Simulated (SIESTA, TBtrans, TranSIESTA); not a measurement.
# Al(111) with the stacking steps -: electron transport, first of a series, part 2 of 4

Aim: the trend of the conductance over a series that starts from Al(111) with the stacking steps -. The current runs along the third cell vector; the first and last atoms are layers of the leads.

SIESTA 5.4.2, TranSIESTA 5.4.2 and TBtrans 5.4.2; PBE, numerical atomic orbitals (DZP), PseudoDojo norm-conserving files converted to PSML; Green functions with half-infinite leads (the session's first sound run).

So far. Step 2 (Bulk run of the lead): SIESTA lists orbital radii in bohr. The longest on the lead's atoms, 7.97 bohr, is 4.22 Å, so two such orbitals overlap up to 8.43 Å; the nearest atoms of layers two apart are 9.47 Å apart. The projectors of the pseudopotentials let the Hamiltonian reach a little farther than the overlap. Step 3 (The junction at zero bias, 14 atoms, case reversed …): The open region is not held to a fixed charge; it ends 7.2e-4 electron over neutrality, which is small.

**4. Transmission at zero bias, 14 atoms, case reversed stacking steps 1**

This step: PBE, numerical atomic orbitals (DZP), PseudoDojo norm-conserving files converted to PSML; open system by non-equilibrium Green functions (TBtrans 5.4.2).

T(E) comes from the Green function of the saved Hamiltonian with both leads attached, energy by energy.

Input file TBT.fdf:

```
TS.Voltage 0 eV
%block TBT.k
  18 0 0 0.0
  0 18 0 0.0
  0 0 1 0.0
%endblock TBT.k
%block TBT.Contour.line
  from -1.02 eV to 1.02 eV
  delta 0.04 eV
  method mid-rule
%endblock TBT.Contour.line
TBT.T.Bulk true
TBT.DOS.Gf true
TBT.T.Eig 0
TBT.Elecs.Eta 0.0001 eV
%include DEV.fdf
```

Command:

```
$ OMP_NUM_THREADS=1 mpirun -n 4 tbtrans TBT.fdf > s0.tbt0.out
```

The log of the run:

```text
[set-up: chosen lines alone; mixer, timer, moment and ruler lines and repeats of a warning are left out throughout]
                           *  WELCOME TO TBtrans  *
reinit: Reading from file TBT.fdf
reinit: System Label: DEV
tbt: Number of transport k-points = 164
tbt: Electronic temperature (reference)             =  300.0000 K
tbt: No applied bias
tbt:           >> Electrodes <<
tbt: >> Left
tbt:   Chemical shift                               =    0.000000 eV
tbt:   Electronic temperature                       =  300.000000 K
tbt:   Electrode self-energy imaginary Eta          =  0.1000E-03 eV
tbt: >> Right
tbt:   Chemical shift                               =    0.000000 eV
tbt:   Electronic temperature                       =  300.000000 K
tbt:   Electrode self-energy imaginary Eta          =  0.1000E-03 eV
ts:              >> TBtrans contour <<
 Left principal cell is extending out with 384 elements:
    Atom 3 connects with atom 1
    Orbital 37 connects with orbital 11
    Hamiltonian value: |H(37,6368)|@R=2 =  0.108E-06 eV
    Overlap          :  S(37,6368)|@R=2 =   0.00
 Right principal cell is extending out with 384 elements:
    Atom 1 connects with atom 3
    Orbital 11 connects with orbital 37
    Hamiltonian value: |H(11,9826)|@R=-2 =  0.108E-06 eV
    Overlap          :  S(11,9826)|@R=-2 =   0.00
Region (8): [A]-device
  [ 4 -- 11 ]
  [ 1 -- 3 ]
  [ 4 -- 7 ]
  [ 12 -- 14 ]
  [ 8 -- 11 ]
Region (3): [TRI] device region
tbt: [memory] sum of electrode and sparse: 10.244 MB
tbt: Estimated file size of DEV.TBT.nc: 5.913 MB
[...]
Currents (ensure entire Fermi function window):
Left -> Right, V [V] / I [A]:  0.00000     V /  0.00000     A
Left -> Right, V [V] / P [W]:  0.00000     V /  0.00000     W
```

Run time: 28 s. Hardware: 4 MPI ranks of Arm Neoverse V1, shared host; peak memory 0.2 GiB.

Numbers from this step:

* transmission at the Fermi level: 1.153
* open channels of the lead: 1.299
* conductance: 1.164 G₀
* conductance per area: 1.28e15 S/m²

One spin. Transmission against energy, zero at the Fermi level:

| energy (eV) | transmission |
| --- | --- |
| -1.000 | 1.08 |
| -0.880 | 1.10 |
| -0.760 | 1.13 |
| -0.680 | 1.15 |
| -0.640 | 1.14 |
| -0.520 | 1.13 |
| -0.400 | 1.15 |
| -0.280 | 1.12 |
| -0.160 | 1.13 |
| -0.040 | 1.17 |
| 0.000 | 1.15 |
| 0.040 | 1.16 |
| 0.160 | 1.22 |
| 0.280 | 1.25 |
| 0.360 | 1.27 |
| 0.400 | 1.24 |
| 0.520 | 1.29 |
| 0.600 | 1.30 |
| 0.640 | 1.28 |
| 0.760 | 1.31 |
| 0.840 | 1.36 |
| 0.880 | 1.36 |
| 1.000 | 1.32 |

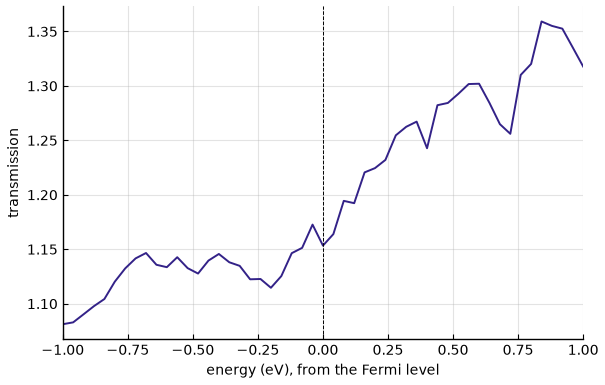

Transmission, plotted against energy.

At the mean Fermi level; k in fractions of b1, b2. Transmission by k, the first 40 of 164 rows:

| k1 | k2 | weight | t |
| --- | --- | --- | --- |
| -0.4444 | 9.53e-19 | 0.006173 | 0.9989 |
| -0.3889 | 2.51e-17 | 0.006173 | 1.736 |
| -0.3333 | 1.99e-17 | 0.006173 | 0.6845 |
| -0.2778 | 8.68e-18 | 0.006173 | 0.9985 |
| -0.2222 | 4.76e-19 | 0.006173 | 0.9999 |
| -0.1667 | 9.94e-18 | 0.006173 | 1 |
| -0.1111 | 2.38e-19 | 0.006173 | 1 |
| -0.05556 | 1.19e-19 | 0.006173 | 1 |
| 0 | 0 | 0.003086 | 1 |
| 0.5 | -6.18e-18 | 0.003086 | 1.863 |
| -0.4444 | 0.05556 | 0.006173 | 1.849 |
| -0.3889 | 0.05556 | 0.006173 | 1.786 |
| -0.3333 | 0.05556 | 0.006173 | 1.497 |
| -0.2778 | 0.05556 | 0.006173 | 0.9418 |
| -0.2222 | 0.05556 | 0.006173 | 0.9998 |
| -0.1667 | 0.05556 | 0.006173 | 0.9999 |
| -0.1111 | 0.05556 | 0.006173 | 1 |
| -0.05556 | 0.05556 | 0.006173 | 1 |
| 0 | 0.05556 | 0.006173 | 1 |
| 0.05556 | 0.05556 | 0.006173 | 1 |
| 0.1111 | 0.05556 | 0.006173 | 1 |
| 0.1667 | 0.05556 | 0.006173 | 1 |
| 0.2222 | 0.05556 | 0.006173 | 0.9999 |
| 0.2778 | 0.05556 | 0.006173 | 0.9998 |
| 0.3333 | 0.05556 | 0.006173 | 0.9416 |
| 0.3889 | 0.05556 | 0.006173 | 1.497 |
| 0.4444 | 0.05556 | 0.006173 | 1.786 |
| 0.5 | 0.05556 | 0.006173 | 1.849 |
| -0.4444 | 0.1111 | 0.006173 | 1.853 |
| -0.3889 | 0.1111 | 0.006173 | 0.9686 |
| -0.3333 | 0.1111 | 0.006173 | 1.672 |
| -0.2778 | 0.1111 | 0.006173 | 0.9969 |
| -0.2222 | 0.1111 | 0.006173 | 0.9989 |
| -0.1667 | 0.1111 | 0.006173 | 0.9999 |
| -0.1111 | 0.1111 | 0.006173 | 0.9999 |
| -0.05556 | 0.1111 | 0.006173 | 1 |
| 0 | 0.1111 | 0.006173 | 1 |
| 0.05556 | 0.1111 | 0.006173 | 1 |
| 0.1111 | 0.1111 | 0.006173 | 1 |
| 0.1667 | 0.1111 | 0.006173 | 1 |

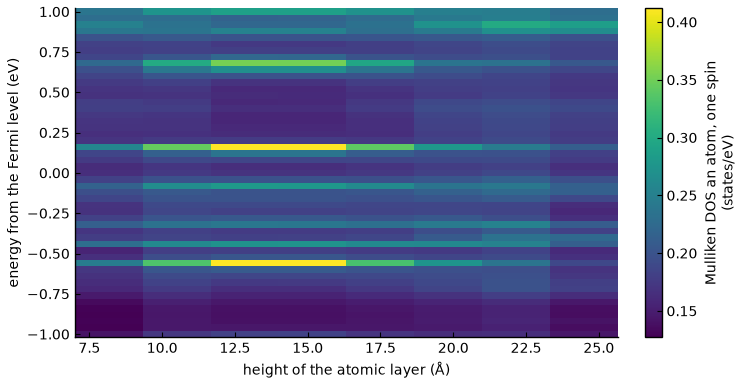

Mulliken DOS an atom, one spin over height of the atomic layer and energy from the Fermi level.

One spin. Open channels of the lead against energy, zero at the Fermi level:

| energy (eV) | open channels of the lead |
| --- | --- |
| -1.000 | 1.24 |
| -0.920 | 1.21 |
| -0.800 | 1.24 |
| -0.720 | 1.28 |
| -0.600 | 1.24 |
| -0.520 | 1.24 |
| -0.400 | 1.28 |
| -0.320 | 1.28 |
| -0.200 | 1.26 |
| -0.120 | 1.37 |
| 0.000 | 1.30 |
| 0.120 | 1.37 |
| 0.200 | 1.43 |
| 0.320 | 1.43 |
| 0.400 | 1.45 |
| 0.480 | 1.45 |
| 0.600 | 1.48 |
| 0.720 | 1.45 |
| 0.800 | 1.48 |
| 0.880 | 1.60 |
| 1.000 | 1.54 |

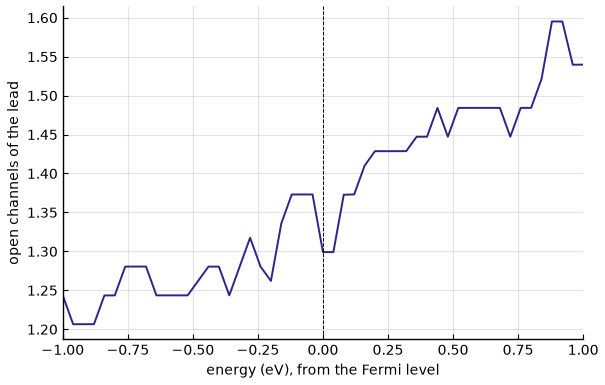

Open channels of the lead against energy.

One spin; device region. The density of states, device by energy, zero at the Fermi level; read off at these points:

| energy (eV) | density of states, device (states/eV) |
| --- | --- |
| -1.000 | 1.32 |
| -0.880 | 1.13 |
| -0.760 | 1.29 |
| -0.640 | 1.48 |
| -0.560 | 2.43 |
| -0.520 | 1.50 |
| -0.440 | 2.02 |
| -0.400 | 1.58 |
| -0.280 | 1.55 |
| -0.160 | 1.58 |
| -0.040 | 1.58 |
| 0.000 | 1.39 |
| 0.040 | 1.36 |
| 0.160 | 2.56 |
| 0.280 | 1.37 |
| 0.400 | 1.44 |
| 0.520 | 1.36 |
| 0.640 | 1.80 |
| 0.680 | 2.20 |
| 0.760 | 1.46 |
| 0.880 | 1.99 |
| 0.920 | 2.02 |
| 1.000 | 2.08 |

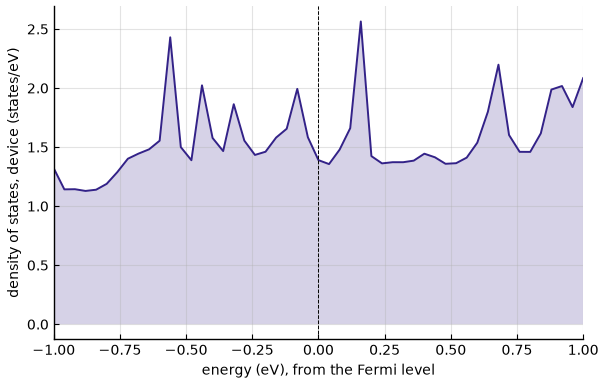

Density of states, device against energy.

The conductance is 1.16 G0. By hand: With G0 = 2e²/h = 77.48 µS, G = 1.16 × 77.48 µS = 90.2 µS, a resistance of 11.1 kΩ a cell. Per area that is a resistance of 7.8e-4 Ω µm², or 0.0980 fΩ m² once the contact resistance of the lead's 1.330 channels (thermal mean) is taken off.

**5. The junction at zero bias, 16 atoms, case reversed stacking steps 2**

This step: PBE, numerical atomic orbitals (DZP), PseudoDojo norm-conserving files converted to PSML; open system by non-equilibrium Green functions (TranSIESTA 5.4.2).

System of this step: Al(111) with the stacking steps - -. The cell holds 16 atoms: 16 Al. Cell: a = 2.857 Å, b = 2.857 Å, c = 37.320 Å, α = 90.0°, β = 90.0°, γ = 60.0°. Regions: left electrode layer, 3 atoms (3 Al); scattering region, 10 atoms (10 Al); right electrode layer, 3 atoms (3 Al). The structure's axis is c.

Changed here: reversed stacking steps 2.

Input file DEV.fdf:

```
SystemLabel DEV
NumberOfAtoms 16
NumberOfSpecies 1
%block ChemicalSpeciesLabel
  1 13 Al
%endblock ChemicalSpeciesLabel
LatticeConstant 1.0 Ang
%block LatticeVectors
  2.856711 0.000000 0.000000
  1.428356 2.473985 0.000000
  0.000000 0.000000 37.319921
%endblock LatticeVectors
AtomicCoordinatesFormat Ang
%block AtomicCoordinatesAndAtomicSpecies
  0.000000 0.000000 1.166248 1
  1.428356 0.824662 3.498743 1
  2.856711 1.649323 5.831238 1
  0.000000 0.000000 8.163733 1
  1.428356 0.824662 10.496228 1
  2.856711 1.649323 12.828723 1
  1.428356 0.824662 15.161218 1
  0.000000 0.000000 17.493713 1
  1.428356 0.824662 19.826208 1
  2.856711 1.649323 22.158703 1
  0.000000 0.000000 24.491198 1
  1.428356 0.824662 26.823694 1
  2.856711 1.649323 29.156189 1
  0.000000 0.000000 31.488684 1
  1.428356 0.824662 33.821179 1
  2.856711 1.649323 36.153674 1
%endblock AtomicCoordinatesAndAtomicSpecies
XC.Functional GGA
XC.Authors PBE
PAO.BasisSize DZP
PAO.EnergyShift 0.01 Ry
PAO.SplitNorm 0.15
Mesh.Cutoff 250 Ry
ElectronicTemperature 300 K
Spin non-polarized
MaxSCFIterations 200
SCF.MustConverge true
SCF.DM.Tolerance 0.002
SCF.H.Tolerance 0.03 eV
TS.SCF.DM.Tolerance 0.0001
TS.SCF.H.Tolerance 2.205e-04 Ry
SCF.Mixer.Method Pulay
SCF.Mixer.Weight 0.05
SCF.Mixer.History 10
WriteMullikenPop 1
%block kgrid.MonkhorstPack
  10 0 0 0.0
  0 10 0 0.0
  0 0 2 0.0
%endblock kgrid.MonkhorstPack
%block TS.Elecs
  Left
  Right
%endblock TS.Elecs
%block TS.Elec.Left
  HS ELEC.TSHS
  DM-init bulk
  chemical-potential Left
  semi-inf-direction -A3
  electrode-position 1
  bulk true
  Eta 0.0001 eV
  Out-of-core true
  tbt.Out-of-core false
%endblock TS.Elec.Left
%block TS.Elec.Right
  HS ELEC.TSHS
  DM-init bulk
  chemical-potential Right
  semi-inf-direction +A3
  electrode-position end -1
  bulk true
  Eta 0.0001 eV
  Out-of-core true
  tbt.Out-of-core false
%endblock TS.Elec.Right
%block TS.ChemPots
  Left
  Right
%endblock TS.ChemPots
%block TS.ChemPot.Left
  mu V/2
  contour.eq
    begin
      C-Left
      T-Left
    end
%endblock TS.ChemPot.Left
%block TS.Contour.C-Left
  part circle
  from -30.0 eV + V/2 to -10 kT + V/2
  points 25
  method g-legendre
%endblock TS.Contour.C-Left
%block TS.Contour.T-Left
  part tail
  from prev to inf
  points 10
  method g-fermi
%endblock TS.Contour.T-Left
%block TS.ChemPot.Right
  mu -V/2
  contour.eq
    begin
      C-Right
      T-Right
    end
%endblock TS.ChemPot.Right
%block TS.Contour.C-Right
  part circle
  from -30.0 eV - V/2 to -10 kT - V/2
  points 25
  method g-legendre
%endblock TS.Contour.C-Right
%block TS.Contour.T-Right
  part tail
  from prev to inf
  points 10
  method g-fermi
%endblock TS.Contour.T-Right
TS.Elecs.Neglect.Principal true
TS.Contours.Eq.Pole 2.5 eV
%block TS.Contours.nEq
  neq
%endblock TS.Contours.nEq
%block TS.Contour.nEq.neq
  part line
  from -|V|/2 - 5 kT to |V|/2 + 5 kT
  delta 0.02 eV
  method mid-rule
%endblock TS.Contour.nEq.neq
Diag.ParallelOverK true
SaveElectrostaticPotential true
DM.UseSaveDM true
SolutionMethod transiesta
TS.Voltage 0 eV
TS.SCF.dQ.Converge false
TS.Contours.nEq.Eta 0.005 eV
```

Command:

```
$ OMP_NUM_THREADS=1 mpirun -n 4 siesta DEV.fdf > s1.scf0.out
```

The log of the run:

```text
[...]
initatomlists: Number of atoms, orbitals, and projectors:     16   208   288
siesta: k-grid: Number of k-points = 116
ts: Voltage                                         =    0.0000 Volts
Attempting to read DM, EDM from TSDE file... Failed...
Attempting to read DM from file... Failed...
InitMesh: MESH = 24 x 24 x 360 = 207360
[...]
iscf     Eharris(eV)        E_KS(eV)     FreeEng(eV)     dDmax    Ef(eV) dHmax(eV)
[...]
ts-scf:   23    -1199.978389    -1199.976042    -1199.976042  0.000115 -4.850627  0.016537
[...]
ts-scf:   25    -1199.967396    -1199.971901    -1199.971901  0.000228 -4.850627  0.011146
ts-q:    29.031     8.033     0.969     8.033     0.966 -0.668E-03
ts-scf:   26    -1199.972890    -1199.972387    -1199.972387  0.000085 -4.850627  0.002066
[...]
SCF Convergence by DM+H criterion
max |DM_out - DM_in|         :     0.0000853183
max |H_out - H_in|      (eV) :     0.0020664843
     Q(TS) - Q(dev)          :    -0.0006683266
SCF cycle converged after 26 iterations
Total charge                  [Q]  :     47.99933
Excess charge                [dQ]  : -6.68327E-04
siesta:         Total =   -1007.555648
siesta:         Fermi =      -4.850627
Job completed
```

Elapsed: 2.8 min, on 4 MPI ranks; peak memory 1.1 GiB.

The open region is not held to a fixed charge; it ends 6.7e-4 electron under neutrality, which is small.

**6. Transmission at zero bias, 16 atoms, case reversed stacking steps 2**

This step: PBE, numerical atomic orbitals (DZP), PseudoDojo norm-conserving files converted to PSML; open system by non-equilibrium Green functions (TBtrans 5.4.2).

TBT.fdf is that of step 4.

Command:

```
$ OMP_NUM_THREADS=1 mpirun -n 4 tbtrans TBT.fdf > s1.tbt0.out
```

The log of the run:

```text
[set-up: chosen lines alone; mixer, timer, moment and ruler lines and repeats of a warning are left out throughout]
                           *  WELCOME TO TBtrans  *
reinit: Reading from file TBT.fdf
reinit: System Label: DEV
tbt: Number of transport k-points = 164
tbt: Electronic temperature (reference)             =  300.0000 K
tbt: No applied bias
tbt:           >> Electrodes <<
tbt: >> Left
tbt:   Chemical shift                               =    0.000000 eV
tbt:   Electronic temperature                       =  300.000000 K
[...]
Overlap          :  S(37,6368)|@R=2 =   0.00
 Right principal cell is extending out with 384 elements:
    Atom 1 connects with atom 3
    Orbital 11 connects with orbital 37
    Hamiltonian value: |H(11,9826)|@R=-2 =  0.108E-06 eV
    Overlap          :  S(11,9826)|@R=-2 =   0.00
Region (10): [A]-device
  [ 4 -- 13 ]
  [ 1 -- 3 ]
  [ 4 -- 7 ]
  [ 14 -- 16 ]
  [ 10 -- 13 ]
Region (3): [TRI] device region
tbt: [memory] sum of electrode and sparse: 11.488 MB
tbt: Estimated file size of DEV.TBT.nc: 6.743 MB
[...]
Currents (ensure entire Fermi function window):
Left -> Right, V [V] / I [A]:  0.00000     V /  0.00000     A
Left -> Right, V [V] / P [W]:  0.00000     V /  0.00000     W
```

Elapsed: 29 s, on 4 MPI ranks; peak memory 0.2 GiB.

One spin. Transmission against energy, zero at the Fermi level:

| energy (eV) | transmission |
| --- | --- |
| -1.000 | 1.06 |
| -0.840 | 1.09 |
| -0.720 | 1.12 |
| -0.680 | 1.12 |
| -0.520 | 1.07 |
| -0.400 | 1.10 |
| -0.240 | 1.10 |
| -0.080 | 1.19 |
| -0.040 | 1.20 |
| 0.000 | 1.17 |
| 0.080 | 1.19 |
| 0.240 | 1.22 |
| 0.400 | 1.25 |
| 0.520 | 1.32 |
| 0.560 | 1.33 |
| 0.680 | 1.31 |
| 0.840 | 1.32 |
| 0.880 | 1.34 |
| 1.000 | 1.33 |

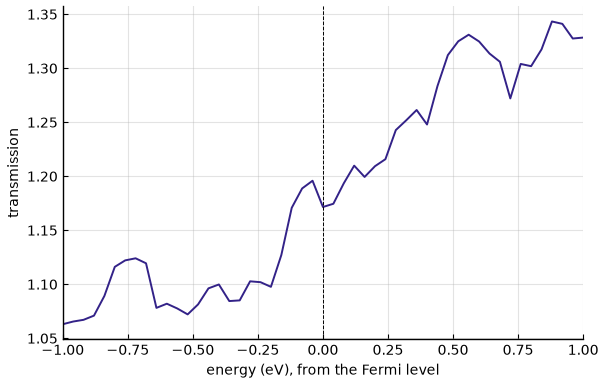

Transmission against energy.

The conductance is 1.18 G0, 1.5 % over that of the case reversed stacking steps 1. Per area that is a resistance of 7.7e-4 Ω µm², or 0.0864 fΩ m² once the contact resistance of the lead's 1.330 channels (thermal mean) is taken off.

**7. The junction at zero bias, 15 atoms, case reversed stacking steps 3**

This step: PBE, numerical atomic orbitals (DZP), PseudoDojo norm-conserving files converted to PSML; open system by non-equilibrium Green functions (TranSIESTA 5.4.2).

System of this step: Al(111) with the stacking steps - - -. The cell holds 15 atoms: 15 Al. Its edges and angles: a = 2.857 Å, b = 2.857 Å, c = 34.987 Å, α = 90.0°, β = 90.0°, γ = 60.0°. Regions: left electrode layer, 3 atoms (3 Al); scattering region, 9 atoms (9 Al); right electrode layer, 3 atoms (3 Al). The structure's axis is c.

Changed here: reversed stacking steps 3.

Changes to DEV.fdf since step 5:

```diff
@@ -1,3 +1,3 @@
 SystemLabel DEV
-NumberOfAtoms 16
+NumberOfAtoms 15
 NumberOfSpecies 1
@@ -10,3 +10,3 @@
   1.428356 2.473985 0.000000
-  0.000000 0.000000 37.319921
+  0.000000 0.000000 34.987426
 %endblock LatticeVectors
@@ -22,10 +22,9 @@
   0.000000 0.000000 17.493713 1
-  1.428356 0.824662 19.826208 1
-  2.856711 1.649323 22.158703 1
-  0.000000 0.000000 24.491198 1
-  1.428356 0.824662 26.823694 1
-  2.856711 1.649323 29.156189 1
-  0.000000 0.000000 31.488684 1
-  1.428356 0.824662 33.821179 1
-  2.856711 1.649323 36.153674 1
+  2.856711 1.649323 19.826208 1
+  0.000000 0.000000 22.158703 1
+  1.428356 0.824662 24.491198 1
+  2.856711 1.649323 26.823694 1
+  0.000000 0.000000 29.156189 1
+  1.428356 0.824662 31.488684 1
+  2.856711 1.649323 33.821179 1
 %endblock AtomicCoordinatesAndAtomicSpecies
```

Command:

```
$ OMP_NUM_THREADS=1 mpirun -n 4 siesta DEV.fdf > s2.scf0.out
```

The log of the run:

```text
[...]
initatomlists: Number of atoms, orbitals, and projectors:     15   195   270
siesta: k-grid: Number of k-points = 116
ts: Voltage                                         =    0.0000 Volts
Attempting to read DM, EDM from TSDE file... Failed...
Attempting to read DM from file... Failed...
InitMesh: MESH = 24 x 24 x 360 = 207360
[...]
iscf     Eharris(eV)        E_KS(eV)     FreeEng(eV)     dDmax    Ef(eV) dHmax(eV)
[...]
ts-scf:   13    -1136.990557    -1136.971404    -1136.971404  0.000634 -4.839542  0.006395
[...]
ts-scf:   15    -1136.961566    -1136.967290    -1136.967290  0.000185 -4.839542  0.010854
ts-q:    26.027     8.033     0.973     8.033     0.967  0.702E-03
ts-scf:   16    -1136.967482    -1136.967383    -1136.967383  0.000049 -4.839542  0.001206
[...]
SCF Convergence by DM+H criterion
max |DM_out - DM_in|         :     0.0000487209
max |H_out - H_in|      (eV) :     0.0012061342
     Q(TS) - Q(dev)          :     0.0007017800
SCF cycle converged after 16 iterations
Total charge                  [Q]  :     45.00070
Excess charge                [dQ]  :  7.01780E-04
siesta:         Total =    -944.550644
siesta:         Fermi =      -4.839542
Job completed
```

Run time: 2.1 min. Hardware: 4 MPI ranks; peak memory 1.1 GiB.

The open region is not held to a fixed charge; it ends 7.0e-4 electron over neutrality, which is small.

**8. T(E) at 0 V, 15 atoms, case reversed stacking steps 3**

This step: PBE, numerical atomic orbitals (DZP), PseudoDojo norm-conserving files converted to PSML; open system by non-equilibrium Green functions (TBtrans 5.4.2).

TBT.fdf is that of step 6.

Command:

```
$ OMP_NUM_THREADS=1 mpirun -n 4 tbtrans TBT.fdf > s2.tbt0.out
```

The log of the run:

```text
[set-up: chosen lines alone; mixer, timer, moment and ruler lines and repeats of a warning are left out throughout]
                           *  WELCOME TO TBtrans  *
reinit: Reading from file TBT.fdf
reinit: System Label: DEV
tbt: Number of transport k-points = 164
tbt: Electronic temperature (reference)             =  300.0000 K
tbt: No applied bias
tbt:           >> Electrodes <<
tbt: >> Left
tbt:   Chemical shift                               =    0.000000 eV
tbt:   Electronic temperature                       =  300.000000 K
[...]
Overlap          :  S(37,6368)|@R=2 =   0.00
 Right principal cell is extending out with 384 elements:
    Atom 1 connects with atom 3
    Orbital 11 connects with orbital 37
    Hamiltonian value: |H(11,9826)|@R=-2 =  0.108E-06 eV
    Overlap          :  S(11,9826)|@R=-2 =   0.00
Region (9): [A]-device
  [ 4 -- 12 ]
  [ 1 -- 3 ]
  [ 4 -- 7 ]
  [ 13 -- 15 ]
  [ 9 -- 12 ]
Region (3): [TRI] device region
tbt: [memory] sum of electrode and sparse: 10.876 MB
tbt: Estimated file size of DEV.TBT.nc: 6.328 MB
[...]
Currents (ensure entire Fermi function window):
Left -> Right, V [V] / I [A]:  0.00000     V /  0.00000     A
Left -> Right, V [V] / P [W]:  0.00000     V /  0.00000     W
```

Elapsed: 28 s, on 4 MPI ranks; peak memory 0.2 GiB.

One spin. Table of transmission by energy, zero at the Fermi level:

| energy (eV) | transmission |
| --- | --- |
| -1.000 | 0.957 |
| -0.880 | 0.947 |
| -0.760 | 1.04 |
| -0.720 | 1.05 |
| -0.640 | 1.01 |
| -0.520 | 0.972 |
| -0.440 | 1.01 |
| -0.400 | 0.987 |
| -0.280 | 1.00 |
| -0.160 | 1.02 |
| -0.120 | 1.08 |
| -0.040 | 1.05 |
| 0.000 | 1.01 |
| 0.040 | 1.04 |
| 0.160 | 1.08 |
| 0.280 | 1.15 |
| 0.400 | 1.17 |
| 0.520 | 1.20 |
| 0.640 | 1.22 |
| 0.760 | 1.23 |
| 0.880 | 1.24 |
| 1.000 | 1.21 |

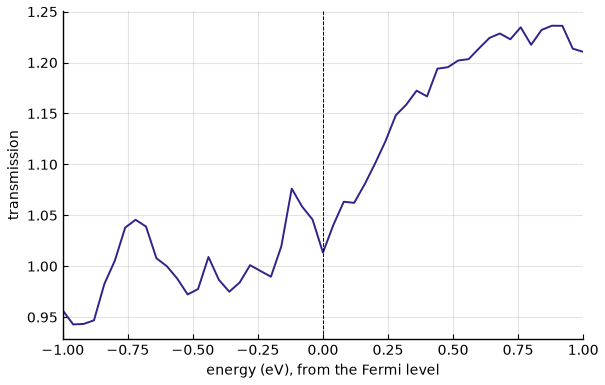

Transmission, plotted against energy.

The conductance is 1.04 G0, 11 % under that of the case reversed stacking steps 1. Per area that is a resistance of 8.8e-4 Ω µm², or 0.195 fΩ m² once the contact resistance of the lead's 1.330 channels (thermal mean) is taken off.

(Continued in part 3 of 4.)

[Logs are printed without paths, hosts, clocks, repeated set-up lines and the standing remarks that a program may print on its own settings, such as how far it seeks lower states.]

[Hosts, paths, dates, database ids (printed as entryN), source tags and the programs' standing remarks are cut or masked in the printed files.]

[The hand estimate by Mott's formula is printed only where it lies within 25 % of the full integral.]
